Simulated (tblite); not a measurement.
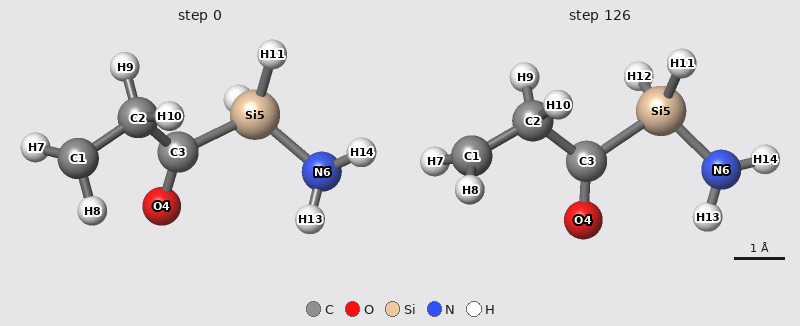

The structure of C₃H₈NOSi (multiplicity 2) before (left) and after (right) a relaxation, at one scale.

Style: ball-and-stick. Shown at a tilt.

These are results of GFN2-xTB geometry optimisation, gas phase in tblite, not measurements. 

Summarise the run.

The largest move after the best rigid fit is that of H14, 0.90 Å. By element the largest moves are H 0.90 Å, O 0.69 Å, C 0.31 Å, Si 0.26 Å, N 0.07 Å. Some distances before and after: C2–C3 1.470 → 1.548 Å, C3–Si5 1.854 → 1.927 Å, C1–H7 1.140 → 1.073 Å, Si5–N6 1.775 → 1.709 Å. Among the angles between lasting bonds that change: Si5–N6–H14 109.9° → 121.8°, C2–C1–H8 108.5° → 119.8°, C3–C2–H9 116.0° → 105.1°. Among other motions, groups turn about C3–Si5 by about 35°. After 126 geometry steps the energy has fallen by 0.748 eV.

The GFN2-xTB geometry optimisation behind this (14 atoms in its input) took 0.59 s on one thread of Arm Neoverse V2, with a peak memory of 0.18 GiB. The host was shared with other jobs, which can slow a run.
